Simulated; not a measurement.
# How many bands does the GW gap of GeH (hydrogen-terminated (111) film, 2 layers) need?

How do accuracy and time trade against each other in G0W0 on GeH (hydrogen-terminated (111) film, 2 layers)?

Main program and level: unnamed code; G0W0 on PBEsol, plane waves, PAW; PAW set soft_1.

## 1. The starting structure

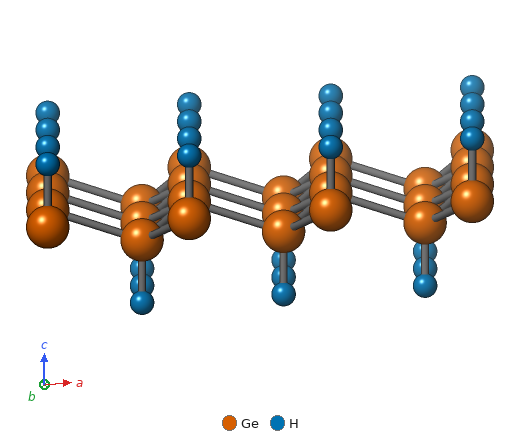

The starting structure, seen nearly edge on (germanium orange, hydrogen blue). 3×3×1 cells are drawn. Some periodic images of atoms are drawn too.

The cell holds 4 atoms: 2 Ge and 2 H. Its edges and angles: a = 4.001 Å, b = 4.001 Å, c = 30.900 Å, α = 90.0°, β = 90.0°, γ = 60.0°. It derives from Ge. Vacuum lies along c.

The structure was relaxed with PBEsol (ions only). The runs that relaxed it are not among those shown. The Coulomb interaction is cut off across the vacuum.

## 2. 255 empty bands, screening to 41 eV

Now the one-shot GW correction: screening in the RPA, then the self-energy of the levels asked for. This step takes PAW set soft_1 files.

File input.yaml:

```yaml
crystal:
  lattice:
    - [4.000810168, 0.0, 0.0]
    - [2.000405084, 3.4648032412, 0.0]
    - [0.0, 0.0, 30.9]
  atoms:
    - { symbol: Ge, position: [0.6666666667, 0.6666666667, 0.4880669943] }
    - { symbol: Ge, position: [0.0, 1.0, 0.5119330057] }
    - { symbol: H, position: [0.6666666667, 0.6666666667, 0.4380182977] }
    - { symbol: H, position: [0.0, 1.0, 0.5619817023] }
  periodic: [true, true, false]
kpoints:
  mp_grid: { grid: [6, 6, 1] }
hamiltonian:
  xc: pbesol
  pseudopotentials: { kind: paw, paw: { folder: soft_1 }, xc_functional: pbe }
scf:
  occupations: { method: fixed }
gw:
  n_empty_bands: 255
  ecut_chi: 41
  qp_bands: [v2, c2]
  qp_kpoints: band_edges
  screening: { model: contour_deformation }
```

The run is started by

```
$ dft run input.yaml --threads 3 --pin off --max-ram 92160MiB --backend cuda --events-out ev --progress --plain --runs-dir out --devices 1 --max-vram 13GiB
```

Numbers of over 12 decimals in the logs are rounded to 6 here.

Log:

```text
GPUs: using 1 of 1 available (devices: 1).
Engine: dft, x86_64-unknown-linux-gnu
Pseudopotentials: kind: paw
Pseudopotential: Ge, paw, valence charge 14, recommended cutoff 420 eV (normal), soft_1/Ge.paw
Pseudopotential: H, paw, valence charge 1, recommended cutoff 420 eV (normal), soft_1/H.paw
Functional definition: PBEsol
  exchange = pbesol_x
  correlation = pbesol_c
device memory: the entry about to start is reckoned to put 2.6 GiB on a device that reports 48.6 GiB free (of which the cap on the GPU budget leaves the run 13.0 GiB)
GPU FFT provider: cuFFT
GPU libraries: cuBLAS 13.8.2, cuFFT 12.4.0, cuSOLVER 12.3.4
Crystal: 4 atoms, lattice volume = 428.336 Å³
Basis set: ecut = 420 eV, 8419 PW (Γ)
Bands: 19, of which v1, the nominal top of the filled ones, is band 15 counted from 1 (14 counted from 0)
Symmetry: 12 space group operations
Space group: P-3m1 (ITA 164), of the structure as read, at distance tolerance 7.5e-5 Å
k-points: 7 of 36
Non-local potential: Ge, projectors of the file, l = 0: 2, l = 1: 2, l = 2: 3, l = 3: 1
Non-local potential: H, projectors of the file, l = 0: 2, l = 1: 1
PAW form: soft (Blöchl's): semilocal exchange-correlation on the pseudo side does not see the compensation charge
PAW frozen core: Ge, regenerated for the run's functional, and the local potential with it (the file was generated under x = pbe(κ = 0.804, μ = 0.219515), c = pbe(β = 0.066725))
PAW one-centre angular grid: Ge, 590 points (default); XC on 64 Gauss nodes
PAW one-centre angular grid: H, 110 points (default); XC on 64 Gauss nodes
Initial density: superposition of atomic densities (neutral atoms: chi_scale 0, normalization atom)
Initial wavefunctions: pseudopotential atomic-orbital guess
GPU buffer pool allocated for 157464 grid points (all kernels)
GPU transforms: local potential and band sums: pruned to the plane-wave sphere, on 27×27×216
Functional: x = pbesol(κ = 0.804, μ = 0.123457), c = pbesol(β = 0.046)
SCF iter   1: F=—  HF=-8538.303749 eV  |F-HF|=—  |Δ(HF+E_count)|=         —  Δρ=2.13e-2  dr2=1.68e0  ethr=3.10e-3  ⟨swp⟩=6.7  Hψ=642  notcnv=0  defer=9
preconditioner: auto → none  [insulator: Δε(μ)=1.337 eV  Ē_g=9.665 eV  n_scr=16 (ndim 8)  ℏωp=5.7 eV  f_vac=0.792  ε∞_Penn≈1.3]
SCF iter   2: F=—  HF=-8537.846557 eV  |F-HF|=—  |Δ(HF+E_count)|=   4.57e-1  Δρ=8.30e-3  dr2=2.35e-1  ethr=3.10e-3  ⟨swp⟩=3.0  Hψ=245  notcnv=0  defer=10
SCF iter   3: F=—  HF=-8537.787605 eV  |F-HF|=—  |Δ(HF+E_count)|=   5.90e-2  Δρ=1.01e-3  dr2=2.39e-3  ethr=7.83e-4  ⟨swp⟩=3.3  Hψ=235  notcnv=0  defer=14
SCF iter   4: F=—  HF=-8537.787249 eV  |F-HF|=—  |Δ(HF+E_count)|=   3.56e-4  Δρ=3.20e-4  dr2=4.21e-4  ethr=7.96e-6  ⟨swp⟩=5.0  Hψ=330  notcnv=0  defer=13
SCF iter   5: F=—  HF=-8537.787210 eV  |F-HF|=—  |Δ(HF+E_count)|=   3.89e-5  Δρ=3.94e-5  dr2=3.84e-6  ethr=1.40e-6  ⟨swp⟩=3.0  Hψ=273  notcnv=0  defer=13
SCF iter   6: F=—  HF=-8537.787210 eV  |F-HF|=—  |Δ(HF+E_count)|=   9.00e-8  Δρ=2.06e-5  dr2=1.20e-6  ethr=1.28e-8  ⟨swp⟩=3.0  Hψ=261  notcnv=0  defer=13
SCF iter   7: F=-8537.787209 eV  HF=-8537.787209 eV  |F-HF|=1.76e-8  |Δ(HF+E_count)|=   8.78e-7  Δρ=3.56e-6  dr2=3.59e-8  ethr=3.33e-10  ⟨swp⟩=10.9  Hψ=857  notcnv=0
SCF 1 converged in 7 iterations: F = -8537.787209 eV  dr2 = 3.59e-8
  greatest PAW one-centre occupation: 0.998 electrons in one spin orbital (limit 2), on the Ge atom at site 1 (counted from 0), in its partial waves of l = 2
device memory: the entry about to start is reckoned to put 3.5 GiB on a device that reports 45.2 GiB free (of which the cap on the GPU budget leaves the run 13.0 GiB)
NSCF: frozen V_eff on 7 k-points
the band table was solved once the SCF had ended and its energy, with any forces and stress, was formed, with the checks that follow a solve (968 applications of the Hamiltonian). They found nothing against the state; the energy, forces and stress were not computed again (output.eigenvalues in the input reference)
device memory: the entry about to start is reckoned to put 4.9 GiB on a device that reports 45.7 GiB free (of which the cap on the GPU budget leaves the run 13.0 GiB)
NSCF: frozen V_eff on 7 k-points
G₀W₀ screening: q 1/7
[... further progress lines ...]
SCF converged after 7 iterations
Free energy (F): -8537.787209 eV
Harris-Foulkes:  -8537.787209 eV  (|F-HF|=1.76e-8)
Internal energy: -8537.787209 eV  (E = F + TS)
E sigma→0 (E₀):  -8537.787209 eV
Fermi energy:    -4.843703 eV
--- Per-component energies (eV) ---
  E_band       = -672.766870
  E_kinetic    = 211.132906
  E_local      = -44909.393125  (includes V_loc(G=0)·N_el)
  E_nonlocal   = 442.090064
  E_hartree    = 22161.862797
  E_xc         = -158.337223
  E_vxc        = -151.334800  (∫ρ·V_xc dr)
  E_paw        = -3948.243652  (= ΣΔE_a)
  E_vpaw       = -588.985746  (= ΣTr[D̂ρ^β])
  E_aug_tail   = -0.001780  (compensation charges beyond the density's cutoff)
  E_ewald      = 17661.266928
  E_core_change = 1.835876  (= ΣΔE_core)
  E_smearing   = -0.000000  (= −TS)
  E_closure    = 0.000000  (closes the sum)
  Σ components = -8537.787209   (vs F -8537.787209, Δ=0.00e0)
--- Band table (eV; the first three rows and the last of 7) ---
  k-point 0: bands = [... 11 lower, -11.1229, -7.3153, -4.8437, -4.8437, -3.6175, -1.0614, -0.6768, -0.6768]
  k-point 1: bands = [... 11 lower, -11.1517, -7.3462, -6.9017, -5.3884, -2.3453, -0.8012 (-0.8012°), -0.6457, 0.1623]
  k-point 2: bands = [... 11 lower, -11.7164, -8.3876, -7.4687, -6.1362, -2.7712, -0.6516, -0.2288, 0.8170]
  k-point 6: bands = [... 11 lower, -13.3432, -8.2613, -7.9295, -7.9295, -0.6259, -0.2737, -0.2737, 2.1413]
  ° read free of the cell's end (the report's vacuum.weakly_bound_levels)
--- G₀W₀: contour deformation, 6 samples at zero and on the imaginary axis and 2 off it, 36 q-points, 255 empty bands' worth ---
  eigenvalues of the whole cell's RPA ε∞ on this k-mesh (on a slab, of 1 + 4πα/V) = 1.1173, 4.2499, 4.2499; static W/v taken at q = 0 is 0.475359
  gw.qp_kpoints: band_edges: 5 of 7 stored k-points solved, in 1 pass; an edge of the gap read off the rows below is read off those points alone
    valence top: of the k-points left out ik 5 came nearest to being solved in a further pass, in band 15 (counted from 1, as in the quasiparticle table): it holds the edge there only if its correction is more favourable than any solved in that band by at least 2.430 eV; those differ by 0.156 eV
    conduction bottom: of the k-points left out ik 5 came nearest to being solved in a further pass, in band 16 (counted from 1, as in the quasiparticle table): it holds the edge there only if its correction is more favourable than any solved in that band by at least 2.092 eV; those differ by 0.276 eV
  `?` marks the rows in doubt; gw_qp.tsv's column doubts and the gw_qp event give each row's grounds
    ik  band        ε_KS         Σx   Σc(E_QP)       V_xc       Z   E_QP_lin       E_QP  E_QP is
     0    14     -4.8437   -15.4570     1.1619   -14.1370  0.7051    -5.0035    -5.0018  root
     0    15     -4.8437   -15.4570     1.1619   -14.1370  0.7051    -5.0035    -5.0018  root
     0    16     -3.6175   -10.3999    -2.9726   -14.2124  0.7129    -2.6868    -2.7776  root ?
     0    17     -1.0614    -3.2218    -2.4738    -6.1357  0.7583    -0.6061    -0.6214  root
     1    14     -6.9017   -15.2663     1.7601   -13.2418  0.6792    -7.1726    -7.1660  root
     1    15     -5.3884   -15.2251     1.3068   -13.7151  0.6999    -5.5945    -5.5916  root
     1    16     -2.3453    -8.7776    -3.2735   -12.7916  0.7081    -1.5447    -1.6049  root
     1    17     -0.8012    -3.7244    -2.6781    -6.9264  0.7511    -0.2530    -0.2772  root
     2    14     -7.4687   -16.1895     2.8494   -12.6157  0.6807    -8.2490    -8.1930  root
     2    15     -6.1362   -15.1748     1.6125   -13.2969  0.6919    -6.4069    -6.4015  root
     2    16     -2.7712    -7.8350    -3.2384   -11.7170  0.7116    -2.0871    -2.1277  root
     2    17     -0.6516    -4.7261    -3.3544    -8.6423  0.7212    -0.0607    -0.0898  root
     3    14     -7.6486   -16.0814     2.8568   -12.5156  0.6776    -8.4106    -8.3577  root
     3    15     -6.4265   -15.1833     1.7380   -13.1589  0.6889    -6.7191    -6.7128  root
     3    16     -2.8985    -8.0641    -3.2327   -11.9397  0.7103    -2.2152    -2.2556  root
     3    17     -1.1292    -4.6743    -3.3314    -8.5156  0.7218    -0.5963    -0.6193  root
     4    14     -7.4738   -16.1286     2.8398   -12.5659  0.6799    -8.2521    -8.1967  root
     4    15     -6.5004   -14.7577     1.6553   -12.7886  0.6874    -6.8222    -6.8141  root
     4    16     -1.0447    -5.6398    -3.2253    -9.4289  0.7202    -0.4507    -0.4809  root
     4    17     -0.9868    -8.5946    -3.7876   -13.1836  0.6892    -0.1057    -0.1854  root
```

Elapsed: 23 s, on 1 × NVIDIA H100 80GB HBM3 (shared by 6 runs) with 3 threads of AMD EPYC 7R13 (Zen 3), shared host; peak memory 1.5 GiB; 23 s of CPU time.

Reading the cycles: dr2 is the Hartree energy of the density residual (eV), the measure of convergence; HF is the Harris–Foulkes estimate of the energy, which meets the free energy F at convergence.

This step gave:

* bands summed: 270
* plane waves in the screening matrix: 249
* q-points in the mesh: 36
* G0W0 gap on the mesh: 2.224 eV
* k of the valence top: 0, 0, 0
* k of the conduction bottom: 0, 0, 0
* starting gap on the mesh: 1.226 eV
* Z at the valence top: 0.7051
* Z at the conduction bottom: 0.7129
* least direct G0W0 gap on the computed points: 2.224 eV

The gap on the mesh goes from 1.23 eV to 2.22 eV, a correction of +1.00 eV. The program marks an edge row as in doubt. Between the two edge states, bare exchange in place of the xc potential would open the gap by 5.13 eV, and correlation takes back 4.13 eV.

## 3. 631 empty bands, screening to 75 eV

Another rung: the empty bands reach about as high as the screening cutoff, so the two stay in balance.

input.yaml, as its differences from that of step 2:

```diff
@@ -18,5 +18,6 @@
   occupations: { method: fixed }
+  convergence: { dr2_threshold: 1.0e-10 }
 gw:
-  n_empty_bands: 255
-  ecut_chi: 41
+  n_empty_bands: 631
+  ecut_chi: 75.0
   qp_bands: [v2, c2]
```

Log:

```text
GPUs: using 1 of 1 available (devices: 1).
[...]
GPU FFT provider: cuFFT
GPU libraries: cuBLAS 13.8.2, cuFFT 12.4.0, cuSOLVER 12.3.4
Crystal: 4 atoms, lattice volume = 428.336 Å³
Basis set: ecut = 420 eV, 8419 PW (Γ)
Bands: 19, of which v1, the nominal top of the filled ones, is band 15 counted from 1 (14 counted from 0)
Symmetry: 12 space group operations
[...]
k-points: 7 of 36
[...]
GPU buffer pool allocated for 157464 grid points (all kernels)
[...]
SCF iter   1: F=—  HF=-8538.303749 eV  |F-HF|=—  |Δ(HF+E_count)|=         —  Δρ=2.13e-2  dr2=1.68e0  ethr=3.10e-3  ⟨swp⟩=6.7  Hψ=642  notcnv=0  defer=9
[...]
SCF iter   9: F=-8537.787209 eV  HF=-8537.787209 eV  |F-HF|=4.91e-11  |Δ(HF+E_count)|=   1.43e-9  Δρ=7.57e-8  dr2=2.05e-11  ethr=1.00e-12  ⟨swp⟩=12.0  Hψ=777  notcnv=0
SCF 1 converged in 9 iterations: F = -8537.787209 eV  dr2 = 2.05e-11
[...]
NSCF: frozen V_eff on 7 k-points
[...]
G₀W₀ screening: q 1/7
[... further progress lines ...]
SCF converged after 9 iterations
Free energy (F): -8537.787209 eV
[...]
Internal energy: -8537.787209 eV  (E = F + TS)
E sigma→0 (E₀):  -8537.787209 eV
Fermi energy:    -4.843838 eV
[...]
--- Band table (eV; the first three rows and the last of 7) ---
  k-point 0: bands = [... 11 lower, -11.1230, -7.3154, -4.8438, -4.8438, -3.6176, -1.0615, -0.6769, -0.6769]
  k-point 1: bands = [... 11 lower, -11.1518, -7.3463, -6.9018, -5.3886, -2.3454, -0.8013 (-0.8013°), -0.6458, 0.1622]
  k-point 2: bands = [... 11 lower, -11.7165, -8.3878, -7.4688, -6.1364, -2.7713, -0.6516, -0.2289, 0.8169]
  k-point 6: bands = [... 11 lower, -13.3433, -8.2614, -7.9296, -7.9296, -0.6259, -0.2737, -0.2737, 2.1412]
  ° read free of the cell's end (the report's vacuum.weakly_bound_levels)
[...]
0    14     -4.8438   -15.4570     0.8488   -14.1370  0.7018    -5.3340    -5.3151  root
     0    15     -4.8438   -15.4570     0.8488   -14.1370  0.7018    -5.3340    -5.3151  root
     0    16     -3.6176   -10.3999    -3.1906   -14.2124  0.7115    -2.9584    -2.9957  root
     0    17     -1.0615    -3.2218    -2.5447    -6.1357  0.7581    -0.6823    -0.6923  root
     1    14     -6.9018   -15.2664     1.5043   -13.2418  0.6802    -7.4507    -7.4221  root
     1    15     -5.3886   -15.2251     1.0136   -13.7151  0.6970    -5.9060    -5.8850  root
     1    16     -2.3454    -8.7777    -3.4695   -12.7916  0.7064    -1.7742    -1.8010  root
     1    17     -0.8013    -3.7242    -2.7651    -6.9263  0.7494    -0.3489    -0.3643  root
     2    14     -7.4688   -16.1895     2.6532   -12.6157  0.6767    -8.4998    -8.3894  root ?
[...]
3    14     -7.6488   -16.0815     2.6607   -12.5156  0.6744    -8.6594    -8.5540  root ?
[...]
3    17     -1.1293    -4.6743    -3.4179    -8.5156  0.7216    -0.6909    -0.7058  root
     4    14     -7.4739   -16.1286     2.6448   -12.5659  0.6764    -8.5012    -8.3918  root ?
     4    15     -6.5005   -14.7577     1.4098   -12.7886  0.6850    -7.0894    -7.0598  root
     4    16     -1.0448    -5.6398    -3.3513    -9.4290  0.7200    -0.5907    -0.6069  root
     4    17     -0.9869    -8.5947    -3.9899   -13.1836  0.6884    -0.3511    -0.3879  root
```

The job ended after 37 s (1 × NVIDIA H100 80GB HBM3 (shared by 6 runs) with 3 threads; peak memory 2.3 GiB; 45 s of CPU time).

Numbers from this step:

| Quantity | Value |
| --- | --- |
| bands summed | 646 |
| plane waves in the screening matrix | 613 |
| q-points in the mesh | 36 |
| G0W0 gap on the mesh | 2.319 eV |
| k of the valence top | 0, 0, 0 |
| k of the conduction bottom | 0, 0, 0 |
| starting gap on the mesh | 1.226 eV |
| Z at the valence top | 0.7018 |
| Z at the conduction bottom | 0.7115 |
| least direct G0W0 gap on the computed points | 2.319 eV |

Against the run with 6×6×1 mesh, 255 empty bands, screening to 41 eV, PAW set soft_1 files, the gap moves by +0.10 eV.

## 4. The runs together

Times are wall times on 1 × NVIDIA H100 80GB HBM3 (shared by 6 runs) with 3 threads of AMD EPYC 7R13 (Zen 3), shared host, good to a factor of about two.

```csv
mesh,files,frequency,bands summed,cutoff (eV),start (eV),G0W0 (eV),time,host memory (GiB)
6×6×1,PAW set soft_1,contour deformation,270,41,1.226,2.224,23 s,1.5
6×6×1,PAW set soft_1,contour deformation,646,75,1.226,2.319,37 s,2.3
```

The parts of the quasiparticle energy at the two band edges (eV; QP = start + Σx + Σc − Vxc):

```csv
run,edge,start,Σx,Σc,Vxc,Z,QP
270 bands,valence top,-4.84,-15.46,1.16,-14.14,0.71,-5.00
270 bands,conduction bottom,-3.62,-10.40,-2.97,-14.21,0.71,-2.78
646 bands,valence top,-4.84,-15.46,0.85,-14.14,0.70,-5.32
646 bands,conduction bottom,-3.62,-10.40,-3.19,-14.21,0.71,-3.00
```

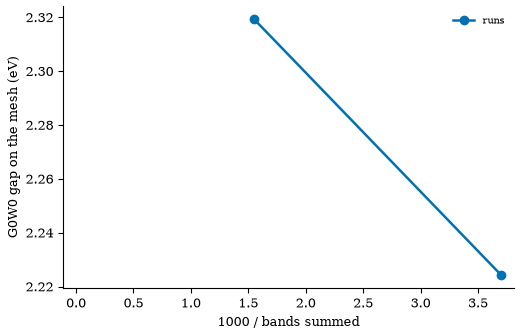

The gap against one over the number of bands.

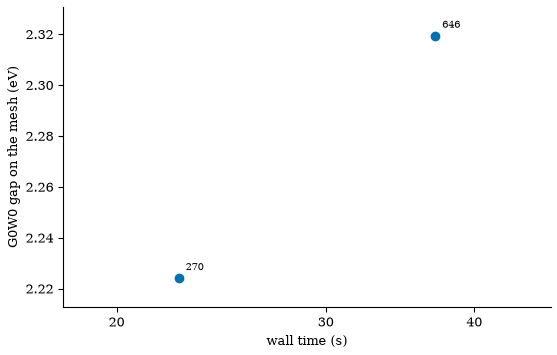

Result against wall time.

## 5. Outcome

```yaml
270_bands_41_ev: 2.224 eV
646_bands_75_ev: 2.319 eV
mesh_and_start: 6×6×1, PBEsol
```

From 270 to 646 bands the gap moves by +0.10 eV. Σc changes by −0.31 eV at the valence top and −0.22 eV at the conduction bottom, so the levels themselves move more than the gap between them. In a film the band edges may be surface states, so its gap need not approach the bulk's. At these cutoffs the gaps of films stand short of the band limit, often by tenths of an eV, while the trend with thickness is less touched. The mesh in the plane is coarse for a sheet; gap and any exciton binding can still move on denser ones. The many-body steps are scalar-relativistic: spin-orbit coupling is not in them.

[Paths, hosts, dates, memory and timing lines, banners, echoed tables and standing remarks are left out of the program output.]

[Logs are printed without paths, hosts, clocks, repeated set-up lines and the standing remarks that a program may print on its own settings, such as how far it seeks lower states.]

[Runs of the session that timed out or met a known fault of the program may be left out.]

[Cells called generated may have been cut or substituted from an entry of the Crystallography Open Database or the Materials Project.]

[Hosts, paths, dates, database ids (printed as entryN), source tags and the programs' standing remarks are cut or masked in the printed files.]
